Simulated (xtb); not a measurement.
Geometry relaxation of C$_{2}$N$_{2}$ (part 3 of 3)

The same run, continued: C$_{2}$N$_{2}$ (bisisocyanide), SMILES [C-]#[N+][N+]#[C-]; GFN1-xTB (xtb 6.7.1 later snapshot). The atoms were displaced at random from an optimised geometry.

Geometry of the input (Å):
```
C  -0.5613  1.6364  0.2686
N  -0.1572  0.5349  0.1360
N  0.2813  -0.6080  0.0692
C  0.4341  -1.5732  -0.1460
```

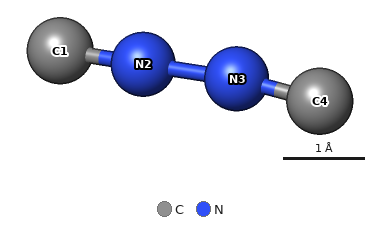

*The geometry at step 8 of the log (ball-and-stick view, seen at a tilt; atoms are numbered from 1 in the order of the input).*

## Output, continued
```
........................................................................
.............................. CYCLE   16 ..............................
........................................................................

 iter      E             dE          RMSdq      gap      omega  full diag
   1    -10.5697030 -0.105697E+02  0.122E-02    4.24       0.0  T
   2    -10.5697033 -0.367513E-06  0.679E-03    4.24       7.4  T
   3    -10.5697034 -0.736854E-07  0.264E-03    4.24      19.0  T
   4    -10.5697034 -0.352056E-10  0.245E-04    4.24     204.0  T
   5    -10.5697034 -0.564366E-10  0.536E-05    4.24     932.2  T
   6    -10.5697034 -0.430944E-11  0.199E-07    4.24  100000.0  T
     SCC iter.                  ...        0 min,  0.000 sec
     gradient                   ...        0 min,  0.000 sec
 * total energy  :   -10.3810288 Eh     change       -0.5744651E-05 Eh
   gradient norm :     0.0011598 Eh/α   predicted    -0.4722072E-05 ( -17.80%)
   displ. norm   :     0.0037516 α      lambda       -0.1142136E-05
   maximum displ.:     0.0030089 α      in ANC's #1, #3, #5, ...

........................................................................
.............................. CYCLE   17 ..............................
........................................................................

 iter      E             dE          RMSdq      gap      omega  full diag
   1    -10.5696187 -0.105696E+02  0.806E-03    4.24       0.0  T
   2    -10.5696188 -0.117541E-06  0.357E-03    4.24      14.0  T
   3    -10.5696189 -0.216578E-07  0.152E-03    4.24      32.9  T
   4    -10.5696189 -0.972360E-10  0.303E-04    4.24     165.2  T
   5    -10.5696189 -0.522320E-10  0.697E-05    4.24     717.4  T
   6    -10.5696189 -0.601652E-11  0.822E-08    4.24  100000.0  T
     SCC iter.                  ...        0 min,  0.000 sec
     gradient                   ...        0 min,  0.000 sec
 * total energy  :   -10.3810293 Eh     change       -0.5772413E-06 Eh
   gradient norm :     0.0005214 Eh/α   predicted    -0.5709484E-06 (  -1.09%)
   displ. norm   :     0.0009443 α      lambda       -0.1237404E-06
   maximum displ.:     0.0008002 α      in ANC's #2, #1, #4, ...

   *** GEOMETRY OPTIMIZATION CONVERGED AFTER 17 ITERATIONS ***

------------------------------------------------------------------------
 total energy gain   :        -0.0942614 Eh      -59.1499 kcal/mol
 total RMSD          :         0.2252694 a0        0.1192 Å
 total power (kW/mol):       -14.5578318 (step)********** (real)
------------------------------------------------------------------------

 ANCopt (total)                0 d,  0 h,  0 min,  0.022 sec
 optimizer setup                ...        0 min,  0.000 sec (  0.286%)
 model hessian                  ...        0 min,  0.000 sec (  0.151%)
 ANC generation                 ...        0 min,  0.000 sec (  0.167%)
 coordinate transformation      ...        0 min,  0.000 sec (  0.256%)
 single point calculation       ...        0 min,  0.020 sec ( 92.512%)
 optimization log               ...        0 min,  0.001 sec (  2.517%)
 hessian update                 ...        0 min,  0.000 sec (  0.237%)
 rational function              ...        0 min,  0.000 sec (  1.997%)

================
 final structure:
================
4
 xtb: 6.7.1
C           -0.54568539005716        1.70918643161526        0.28955799002610
N           -0.19493479648208        0.60716239266805        0.15571368840327
N            0.19315041157564       -0.61208528840893        0.00797449387486
C            0.54440977496361       -1.71416353587438       -0.12547617230423

 Bond Distances (Angstroems)
 ---------------------------
C1-N2=1.1642         N2-C1=1.1642         N2-N3=1.2880         N3-N2=1.2880         N3-C4=1.1644         C4-N3=1.1644
 N  C  Rav=1.1643 sigma=0.0001  Rmin=1.1642  Rmax=1.1644     2
 N  N  Rav=1.2880 sigma=0.0000  Rmin=1.2880  Rmax=1.2880     1

 selected bond angles (degree)
 --------------------
N3-N2-C1=179.98                C4-N3-N2=179.98

 selected dihedral angles (degree)
 ---------------------------------
C4-N3-N2-C1=287.38
           -------------------------------------------------
          |                Final Singlepoint                |
           -------------------------------------------------

          ...................................................
          :                      SETUP                      :
          :.................................................:
          :  # basis functions                  16          :
          :  # atomic orbitals                  16          :
          :  # shells                            8          :
          :  # electrons                        18          :
          :  # halogen bonds                     0          :
          :  max. iterations                   250          :
          :  Hamiltonian                  GFN1-xTB          :
          :  restarted?                      false          :
          :  GBSA solvation                  false          :
          :  PC potential                    false          :
          :  electronic temp.          300.0000000     K    :
          :  accuracy                    1.0000000          :
          :  -> integral cutoff          0.2500000E+02      :
          :  -> integral neglect         0.1000000E-07      :
          :  -> SCF convergence          0.1000000E-05 Eh   :
          :  -> wf. convergence          0.2000000E-04 e    :
          :  Broyden damping             0.4000000          :
          :  net charge                          0          :
          :  unpaired electrons                  0          :
          ...................................................

 iter      E             dE          RMSdq      gap      omega  full diag
   1    -10.5696189 -0.105696E+02  0.389E-08    4.24       0.0  T
   2    -10.5696189  0.177636E-14  0.167E-08    4.24  100000.0  T
   3    -10.5696189 -0.355271E-14  0.111E-08    4.24  100000.0  T

   *** convergence criteria satisfied after 3 iterations ***

         #    Occupation            Energy/Eh            Energy/eV
      -------------------------------------------------------------
         1        2.0000           -0.8510374             -23.1579
       ...           ...                  ...                  ...
         3        2.0000           -0.6624901             -18.0273
         4        2.0000           -0.5791105             -15.7584
         5        2.0000           -0.5791105             -15.7584
         6        2.0000           -0.4840446             -13.1715
         7        2.0000           -0.4840446             -13.1715
         8        2.0000           -0.4577352             -12.4556
         9        2.0000           -0.4388930             -11.9429 (HOMO)
        10                         -0.2830476              -7.7021 (LUMO)
        11                         -0.2830476              -7.7021
        12                         -0.1856845              -5.0527
        13                         -0.1856845              -5.0527
        14                          0.1175164               3.1978
       ...                                ...                  ...
        16                          1.1146276              30.3306
      -------------------------------------------------------------
                  HL-Gap            0.1558455 Eh            4.2408 eV
             Fermi-level           -0.3609703 Eh           -9.8225 eV

 SCC (total)                   0 d,  0 h,  0 min,  0.001 sec
 SCC setup                      ...        0 min,  0.000 sec (  2.981%)
 Dispersion                     ...        0 min,  0.000 sec (  0.768%)
 classical contributions        ...        0 min,  0.000 sec (  0.307%)
 integral evaluation            ...        0 min,  0.000 sec ( 32.013%)
 iterations                     ...        0 min,  0.000 sec ( 13.262%)
 molecular gradient             ...        0 min,  0.001 sec ( 45.766%)
 printout                       ...        0 min,  0.000 sec (  3.906%)

         :::::::::::::::::::::::::::::::::::::::::::::::::::::
         ::                     SUMMARY                     ::
         :::::::::::::::::::::::::::::::::::::::::::::::::::::
         :: total energy             -10.381029341295 Eh    ::
         :: gradient norm              0.000521543262 Eh/a0 ::
         :: HOMO-LUMO gap              4.240770967314 eV    ::
         ::.................................................::
         :: SCC energy               -10.569618863931 Eh    ::
         :: -> electrostatic           0.000044825413 Eh    ::
         :: repulsion energy           0.189654967339 Eh    ::
         :: dispersion energy         -0.001065444704 Eh    ::
         :: halogen bond corr.         0.000000000000 Eh    ::
         :: add. restraining           0.000000000000 Eh    ::
         :: total charge               0.000000000000 e     ::
         :::::::::::::::::::::::::::::::::::::::::::::::::::::

           -------------------------------------------------
          |                Property Printout                |
           -------------------------------------------------

    * Orbital Energies and Occupations

         #    Occupation            Energy/Eh            Energy/eV
      -------------------------------------------------------------
         1        2.0000           -0.8510374             -23.1579
         2        2.0000           -0.7657369             -20.8368
         3        2.0000           -0.6624901             -18.0273
         4        2.0000           -0.5791105             -15.7584
         5        2.0000           -0.5791105             -15.7584
         6        2.0000           -0.4840446             -13.1715
         7        2.0000           -0.4840446             -13.1715
         8        2.0000           -0.4577352             -12.4556
         9        2.0000           -0.4388930             -11.9429 (HOMO)
        10                         -0.2830476              -7.7021 (LUMO)
        11                         -0.2830476              -7.7021
        12                         -0.1856845              -5.0527
        13                         -0.1856845              -5.0527
        14                          0.1175164               3.1978
        15                          0.9908453              26.9623
        16                          1.1146276              30.3306
      -------------------------------------------------------------
                  HL-Gap            0.1558455 Eh            4.2408 eV
             Fermi-level           -0.3609703 Eh           -9.8225 eV

  Mulliken/CM5 charges         n(s)   n(p)   n(d)
     1     -0.02029  0.10006   1.550  2.471  0.000
     2      0.02030 -0.10005   1.389  3.591  0.000
     3      0.02020 -0.10011   1.389  3.591  0.000
     4     -0.02021  0.10009   1.550  2.470  0.000

Wiberg/Mayer (AO) data.
largest (>0.10) Wiberg bond orders for each atom

 ---------------------------------------------------------------------------
     #   Z sym  total        # sym  WBO       # sym  WBO       # sym  WBO
 ---------------------------------------------------------------------------
     1   6      2.715 --     2      2.453     4      0.195
     2   7      3.618 --     1      2.453     3      1.099
     3   7      3.618 --     4      2.453     2      1.099
     4   6      2.715 --     3      2.453     1      0.195
 ---------------------------------------------------------------------------

Topologies differ in total number of bonds
Writing topology from bond orders to xtbtopo.mol

 dipole moment from electron density (au)
     X       Y       Z
  -0.0002  -0.0002  -0.0002  total (Debye):    0.001

           -------------------------------------------------
          |                Geometry Summary                 |
           -------------------------------------------------

      molecular mass/u    :       52.0348782
   center of mass at/Å    :       -0.0007748      -0.0024740       0.0819350
  moments of inertia/u·Å² :        0.1436669E-05   0.9016812E+02   0.9016812E+02
rotational constants/cm⁻¹ :        0.1173383E+08   0.1869578E+00   0.1869578E+00

 * 3 selected distances

     #   Z          #   Z                                           value/Å
     1   6          2   7                                         1.1642154 (min)
     2   7          3   7                                         1.2880226 (max)
     3   7          4   6                                         1.1643749

 * 2 distinct bonds (by element types)

   Z      Z             #   av. dist./Å        max./Å        min./Å
   6 C    7 N           2     1.1642952     1.1643749     1.1642154
   7 N    7 N           1     1.2880226     1.2880226     1.2880226

optimized geometry written to: xtbopt.xyz

           -------------------------------------------------
          | TOTAL ENERGY              -10.381029341295 Eh   |
          | GRADIENT NORM               0.000521543262 Eh/α |
          | HOMO-LUMO GAP               4.240770967314 eV   |
           -------------------------------------------------

------------------------------------------------------------------------
------------------------------------------------------------------------
 total:
 *  cpu-time:     0 d,  0 h,  0 min,  0.030 sec
 * ratio c/w:     1.000 speedup
 SCF:
 *  cpu-time:     0 d,  0 h,  0 min,  0.002 sec
 * ratio c/w:     1.000 speedup
 ANC optimizer:
 *  cpu-time:     0 d,  0 h,  0 min,  0.024 sec
 * ratio c/w:     1.000 speedup
```

## File xtbopt.xyz
```
4
 energy: -10.381029341295 gnorm: 0.000521543262 xtb: 6.7.1
C           -0.54568539005716        1.70918643161526        0.28955799002610
N           -0.19493479648208        0.60716239266805        0.15571368840327
N            0.19315041157564       -0.61208528840893        0.00797449387486
C            0.54440977496361       -1.71416353587438       -0.12547617230423
```

## Standard error
```
normal termination of xtb
```

## Trajectory as extended XYZ (Å, eV, eV/Å), 17 frames, from step=0 to step=16
```
4
Properties=species:S:1:pos:R:3 step=0 energy=-279.91722
C    -0.5613    1.6364    0.2686
N    -0.1572    0.5349    0.1360
N     0.2813   -0.6080    0.0692
C     0.4341   -1.5732   -0.1460
4
Properties=species:S:1:pos:R:3 step=1 energy=-282.28595
C    -0.5759    1.6715    0.2718
N    -0.1697    0.5986    0.1466
N     0.2738   -0.5565    0.0805
C     0.4687   -1.7234   -0.1712
4
Properties=species:S:1:pos:R:3 step=2 energy=-282.39979
C    -0.5955    1.6836    0.2753
N    -0.1490    0.6101    0.1433
N     0.2778   -0.5786    0.0796
C     0.4636   -1.7250   -0.1705
4
Properties=species:S:1:pos:R:3 step=3 energy=-282.42720
C    -0.5510    1.7098    0.2682
N    -0.2226    0.5914    0.1647
N     0.2778   -0.5958    0.0587
C     0.4927   -1.7153   -0.1638
4
Properties=species:S:1:pos:R:3 step=4 energy=-282.43736
C    -0.6012    1.6835    0.2761
N    -0.1413    0.6251    0.1459
N     0.2746   -0.6014    0.0709
C     0.4649   -1.7171   -0.1651
4
Properties=species:S:1:pos:R:3 step=5 energy=-282.44820
C    -0.5880    1.6903    0.2740
N    -0.1615    0.6156    0.1514
N     0.2725   -0.5953    0.0671
C     0.4739   -1.7205   -0.1648
4
Properties=species:S:1:pos:R:3 step=6 energy=-282.45244
C    -0.5805    1.6959    0.2729
N    -0.1728    0.6116    0.1561
N     0.2692   -0.5963    0.0617
C     0.4811   -1.7211   -0.1629
4
Properties=species:S:1:pos:R:3 step=7 energy=-282.46261
C    -0.5677    1.7069    0.2713
N    -0.1894    0.6068    0.1671
N     0.2549   -0.6002    0.0454
C     0.4991   -1.7234   -0.1560
4
Properties=species:S:1:pos:R:3 step=8 energy=-282.47205
C    -0.5624    1.7113    0.2712
N    -0.1909    0.6079    0.1753
N     0.2362   -0.6047    0.0289
C     0.5141   -1.7245   -0.1477
4
Properties=species:S:1:pos:R:3 step=9 energy=-282.47813
C    -0.5631    1.7087    0.2728
N    -0.1813    0.6119    0.1783
N     0.2183   -0.6079    0.0165
C     0.5231   -1.7226   -0.1398
4
Properties=species:S:1:pos:R:3 step=10 energy=-282.47946
C    -0.5628    1.7060    0.2742
N    -0.1780    0.6118    0.1767
N     0.2130   -0.6077    0.0142
C     0.5248   -1.7200   -0.1373
4
Properties=species:S:1:pos:R:3 step=11 energy=-282.48028
C    -0.5602    1.7046    0.2764
N    -0.1785    0.6099    0.1738
N     0.2080   -0.6072    0.0123
C     0.5277   -1.7172   -0.1347
4
Properties=species:S:1:pos:R:3 step=12 energy=-282.48084
C    -0.5566    1.7048    0.2789
N    -0.1818    0.6081    0.1703
N     0.2041   -0.6074    0.0109
C     0.5313   -1.7153   -0.1324
4
Properties=species:S:1:pos:R:3 step=13 energy=-282.48158
C    -0.5502    1.7066    0.2837
N    -0.1889    0.6058    0.1640
N     0.1978   -0.6089    0.0087
C     0.5381   -1.7134   -0.1286
4
Properties=species:S:1:pos:R:3 step=14 energy=-282.48203
C    -0.5457    1.7084    0.2878
N    -0.1944    0.6053    0.1583
N     0.1936   -0.6108    0.0075
C     0.5434   -1.7129   -0.1258
4
Properties=species:S:1:pos:R:3 step=15 energy=-282.48218
C    -0.5448    1.7092    0.2895
N    -0.1958    0.6062    0.1559
N     0.1926   -0.6119    0.0075
C     0.5450   -1.7134   -0.1251
4
Properties=species:S:1:pos:R:3 step=16 energy=-282.48220
C    -0.5457    1.7092    0.2896
N    -0.1949    0.6072    0.1557
N     0.1931   -0.6121    0.0080
C     0.5444   -1.7142   -0.1255
```

## Summary

```csv
quantity,value
outcome,converged
electrons treated,18
total energy,−10.381029 hartree
dispersion energy,−0.001065 hartree
basis functions,16
HOMO,−11.94 eV
LUMO,−7.70 eV
dipole moment,0.00 D
hardware,"1 thread of Arm Neoverse V1, 24 GiB of memory available, shared host"
peak memory,0.076 GiB
```

Settings noted for this run: method = gfn1-xtb; task = optimise; opt_level = tight; x = {}; partner = base.
